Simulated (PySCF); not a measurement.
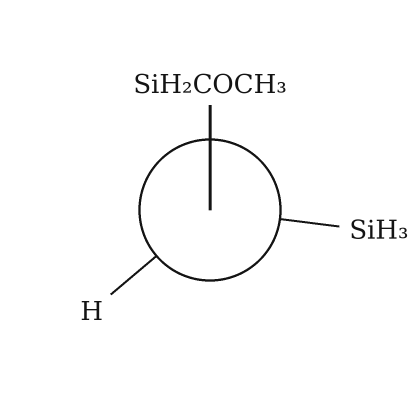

A Newman projection along the O–Si bond, oxygen in front; angles are drawn as computed, but eclipsed bonds slightly apart. The species is neutral and a spin doublet. The computed structure is the end point of a GFN2-xTB optimisation. No frequency run is at hand to confirm it as a minimum.

Q: Which molecule is it?

A: C2H9O2Si3, CC(=O)[SiH2]O[SiH][SiH3]

Q: What is the torsion angle from the front SiH2COCH3 to the back SiH3? The sign is positive where the front bond must turn clockwise to cover the back bond.

A: 97°, about perpendicular.

Run time: the calculation behind this (16 atoms in its input) took 1.8 min of wall time on one thread of Arm Neoverse V2, with a peak memory of 1.1 GiB. The host was shared with other jobs, which can slow a run.
